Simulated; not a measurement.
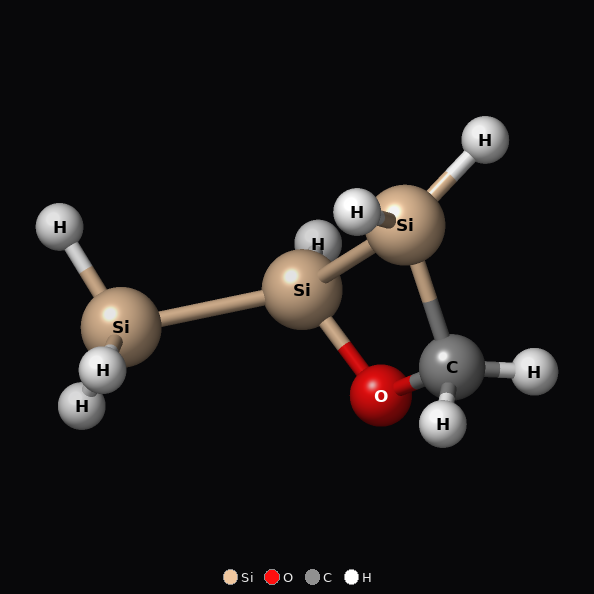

A ball-and-stick model of a molecule. Every bond is drawn as one stick, whatever its order.

The geometry was computed by an optimisation with PBE0-D4/def2-TZVP. No frequency run is at hand to confirm it as a minimum.

Describe the molecule.

Formula CH8OSi3. SMILES: `[SiH3][Si@@H]1OC[SiH2]1`. Independent rings (smallest set): 1 of 4 members. Among its groups: Si–H bond, Si–O bond. The point group is C1. Coordination, clear cases only: 1 Si tetrahedral; 1 O bent; 1 C tetrahedral.

A run of the PBE0-D4/def2-TZVP relaxation behind this (13 atoms in its input) took 49 s of wall time on 4 threads of Arm Neoverse V1. The host was shared, so the time is rough. The program was a development build.
